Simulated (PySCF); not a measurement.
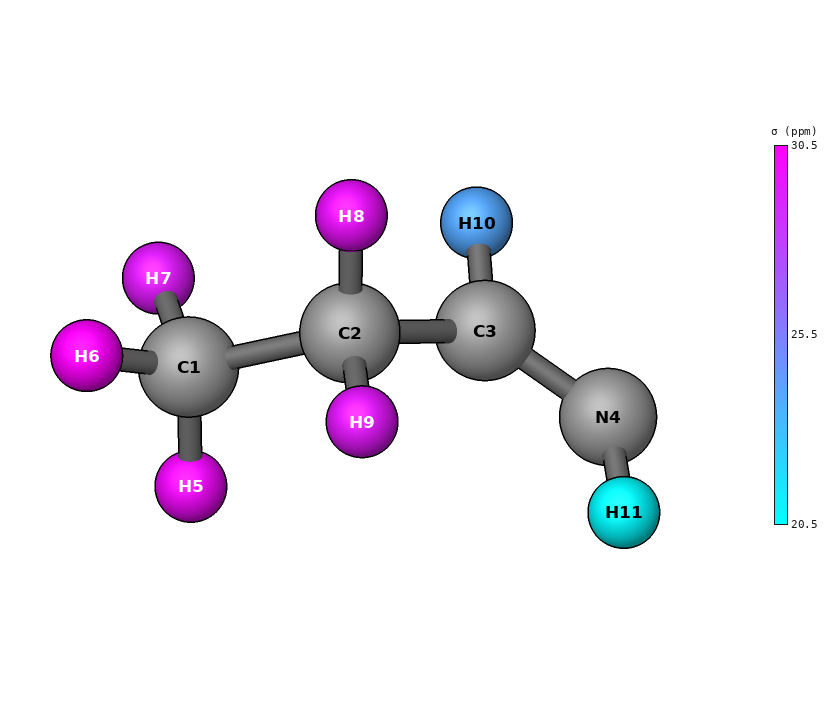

Atoms are coloured by their isotropic NMR shieldings (H only, the others grey). Geometry: a frame of a GFN2-xTB molecular-dynamics simulation, not a minimum. Level of theory: GIAO PBE0/pcSseg-1 NMR shielding, non-relativistic, gas phase (PySCF 2.14.0).

List the isotropic NMR shieldings of the H atoms.

```
atom  σ (ppm)
  H5    30.11
  H6    30.49
  H7    29.38
  H8    29.79
  H9    29.50
 H10    23.87
 H11    20.70
```

The PBE0/pcSseg-1 NMR shielding run behind this (11 atoms in its input) needed 4.9 s on one thread of Arm Neoverse V2, with a peak memory of 0.5 GiB. The host was shared, so the time is rough.
